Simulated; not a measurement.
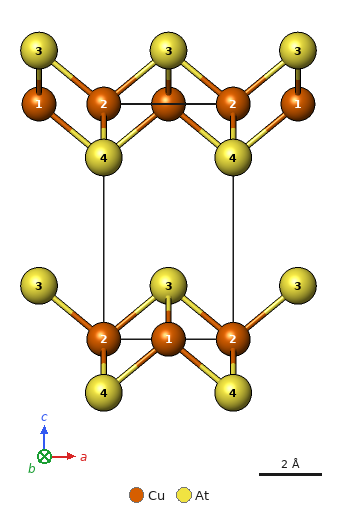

Starting structure of a crystal of CuAt (built on the CuI-type type) (coarse preliminary run). The picture is a ball-and-stick view of the cell of the calculation, seen along the b axis.

Case: volume 33.532 Å^3/atom.

These are results of DFT PBEsol, scalar-relativistic, plane waves, PAW, not measurements.

Input
```yaml
crystal:
  lattice:
    - [4.1946683042, 0.0, 0.0]
    - [0.0, 4.1946683042, 0.0]
    - [0.0, 0.0, 7.6230292649]
  atoms:
    - { symbol: Cu, position: [0.5, 0.5, 0.0] }
    - { symbol: Cu, position: [0.0, 0.0, 0.0] }
    - { symbol: At, position: [0.5, 0.0, 0.2273209815] }
    - { symbol: At, position: [0.0, 0.5, 0.7726790185] }
basis:
  ecutwfc: 600
  ecutrho_ratio: 5
kpoints:
  mp_grid: { grid: [4, 4, 4] }
hamiltonian:
  xc: pbesol
scf:
  occupations: { method: gaussian, width: 0.05 }
output:
  forces: true
  stress: true
  eigenvalues: true
relax:
  f_tol: 0.01
  max_steps: 40
  cell: { stress_tol: 0.1, fix: [volume] }
```

Question: Predict the outcome.

Answer: The largest moves relative to the cell, 0.015 Å, are those of At3 and At4. At3 goes along −c. Cu stays in place. The drawn cell changes at constant volume: a = b 4.195 → 4.140 Å (−1.3 %), c 7.623 → 7.825 Å (+2.6 %). The space group stays P4/nmm (No. 129). The energy falls by 6.0 meV per cell of the calculation in 3 accepted moves (4 points after the start). The largest force component goes from 0.029 to 0.0016 eV/Å. The pressure goes from −0.65 to −0.40 GPa. At 1 point the geometry stayed and the basis and grid were re-selected for the new cell (energy shift of 0.4 meV per cell of the calculation at most each time). The run took about 90 core-seconds on a shared host.

Final geometry:

```
Cu At
1.0
     4.14031    0.00000    0.00000
     0.00000    4.14031    0.00000
     0.00000    0.00000    7.82452
Cu At
2 2
Cartesian
  2.0702 2.0702 0.0000
  4.1403 0.0000 0.0000
  2.0702 4.1403 1.7641
  0.0000 2.0702 6.0604
```

After the run, drawn alike:

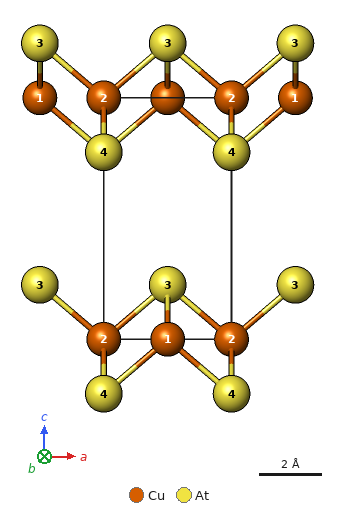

Limits of the set-up: the cutoff lies below the recommended one.
